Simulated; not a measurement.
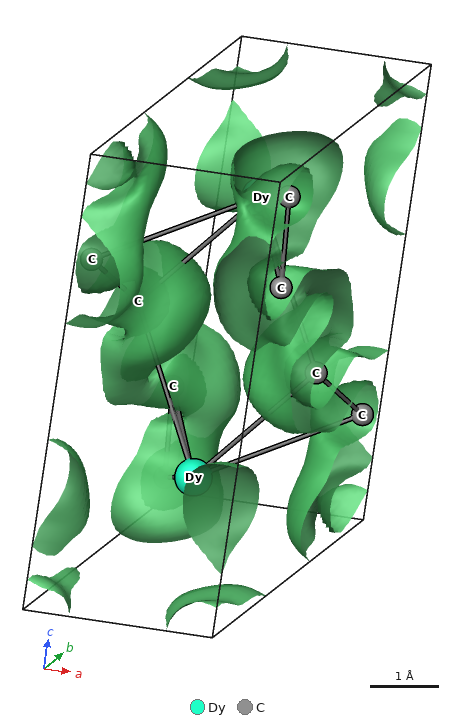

Figure 1: DyC$_{3}$. Isosurface of the electron localisation function at 0.65 (green), seen at an oblique angle. Only the valence region is drawn (cores and ρ < 0.01 e/Å³ removed). Sticks mark near contacts.

Space group P-1; a generated structure, not necessarily the stable one; computed without spin polarisation; no Hubbard U on the f states and no spin–orbit coupling.

All numbers below come from an electronic-structure code, DFT PBE, scalar-relativistic, plane waves, PAW; 4f electrons in the core of a trivalent norm-conserving potential.

In a pseudopotential calculation such maps are meaningful between the atoms, not at the nuclei.

```
Dy C
1.0
     3.47435    0.00219    0.00972
     0.16955    3.80611    0.00764
     1.71174    1.62474    7.11017
Dy C
2 6
Direct
  0.47221 0.63504 0.77121
  0.52779 0.36496 0.22879
  0.99695 0.12870 0.73542
  0.00305 0.87130 0.26458
  0.95588 0.14680 0.92782
  0.92856 0.58593 0.42532
  0.04412 0.85320 0.07218
  0.07144 0.41407 0.57468
```

Q: Describe the localisation domains.

A: The ELF exceeds this value in channels that run through the cell in one direction, counted in one cell of 8 atoms. Any copies at cell faces, edges or corners count once.

Values along some short contacts:
C–C (1.35 Å): the ELF peaks at about 0.90 between the atoms. Dy–C (2.46 Å): the ELF peaks at about 0.85 in the valence shell of C, 0.7 Å from its nucleus, and drops to about 0.20 between the two atoms; no localised pair shows between them.

Time and hardware: the PBE cell relaxation behind this (8 atoms in its input) took 7.4 min (wall time) on 3 threads of Arm Neoverse V1, with a peak memory of 1.2 GiB. Command: `dft run input.yaml --threads 3 --pin off --max-ram 8448MiB --backend cpu --events-out ev --progress --plain --runs-dir out`. The host was shared with other jobs. The program was a development build.
